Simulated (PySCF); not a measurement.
# C6H13NOSi2: what the fields show

Input file:

```
{"job": {"kind": "nmr", "xc": "PBE0", "basis": "pcSseg-1"}, "charge": 0, "multiplicity": 1}
C     -4.342394     0.370245     0.545456
C     -2.949981    -0.192840     0.311346
O     -2.101216     0.871619    -0.064150
C     -0.805766     0.575703    -0.331516
C     -0.182760    -0.613375    -0.287172
Si     1.595231    -0.384373    -0.823551
N      2.723738    -0.914034     0.379784
Si     4.443902    -1.047930     0.245597
C      1.296017     1.477665    -0.980721
C      0.017080     1.731612    -0.703516
H     -5.017330    -0.425956     0.846551
H     -4.310981     1.125875     1.325916
H     -4.715072     0.829428    -0.366294
H     -2.969933    -0.951030    -0.484471
H     -2.567645    -0.667146     1.226641
H     -0.683772    -1.530666    -0.036599
H      1.970815    -1.004974    -2.094584
H      2.369960    -0.881767     1.322550
H      4.881847    -1.719333     1.470364
H      4.715987    -1.842930    -0.949379
H      5.098518     0.260159     0.125963
H      1.983210     2.257518    -1.264070
H     -0.454208     2.703513    -0.721142
```

Run with:

```sh
OMP_NUM_THREADS=1 python probes_run.py task.json out
```

Geometry: GFN2-xTB.

All numbers below come from PBE0/pcSseg-1, SCF density, gas phase, non-relativistic in PySCF 2.14.0.

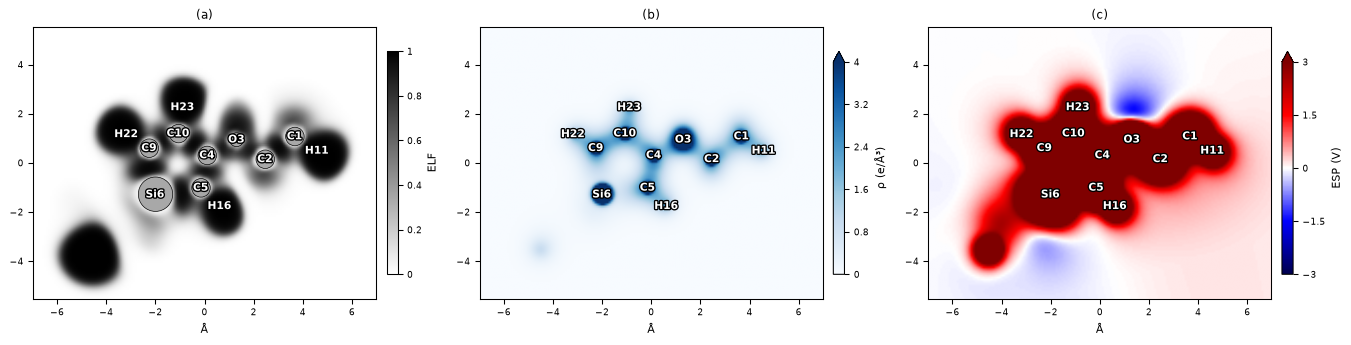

Figure 1. (a) ELF; (b) electron density; (c) electrostatic potential on the plane of atoms C1, C2 and O3. Grey discs cover the atomic cores in the ELF map.

> Read the bonding off the picture.

The section cuts through C, O, Si and H sites. C–C (1.33 Å): ρ is about 2.3 e/Å³ halfway; the ELF peaks at about 0.95 between the atoms: a multiple bond. C–O (1.36 Å): ρ is about 2.3 e/Å³ halfway, with its minimum of 2 e/Å³ about 0.5 Å from C; the ELF peaks at about 0.90 between the atoms (a shared but strongly polarised pair). C–Si (1.87 Å): the density is about 0.95 e/Å³ at the midpoint; the ELF peaks at about 0.95 between the atoms (a covalent bond). C–O (1.41 Å): ρ is about 2 e/Å³ halfway, with its minimum of 1.7 e/Å³ about 0.5 Å from C; the ELF peaks at about 0.90 between the atoms: a shared but strongly polarised pair. C–C (1.47 Å): ρ is about 1.9 e/Å³ halfway; the ELF peaks at about 0.95 between the atoms, as expected for localised, covalent bonding. The ELF also peaks beside O3, away from the bonds: lone-pair regions. In this plane, outside the dense part of the molecule, the potential is most negative (−1.5 V) near O3.

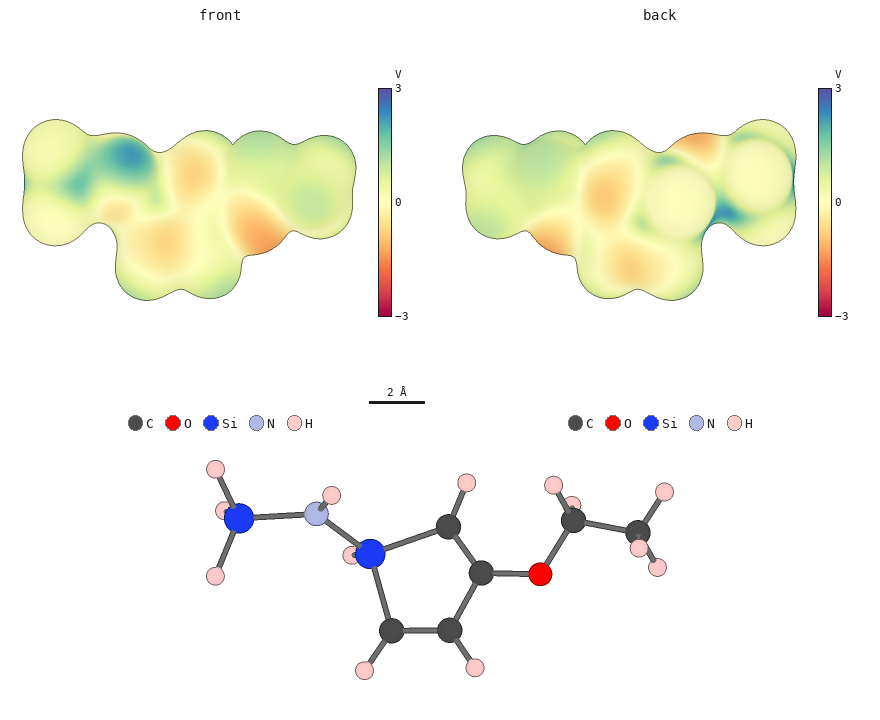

Figure 2. The electrostatic potential painted on the density surface at 0.004 e/bohr³, seen from the front and from behind; red is negative and blue positive. The bare structure is drawn below in the same view.

> Where is the surface potential most negative and most positive?

The most negative region (about −1.2 V) lies over O3, the most positive (about +2.2 V) over Si6, Si8 and H18. O3 is a likely acceptor of a hydrogen bond.

> What dipole moment does the calculation give?

Its dipole moment is 1.68 D.

Timing: the PBE0/pcSseg-1 NMR shielding run behind this (23 atoms in its input) took 2.4 min of wall time on one thread of Arm Neoverse N1, with a peak memory of 1.1 GiB. The host was shared with other jobs.
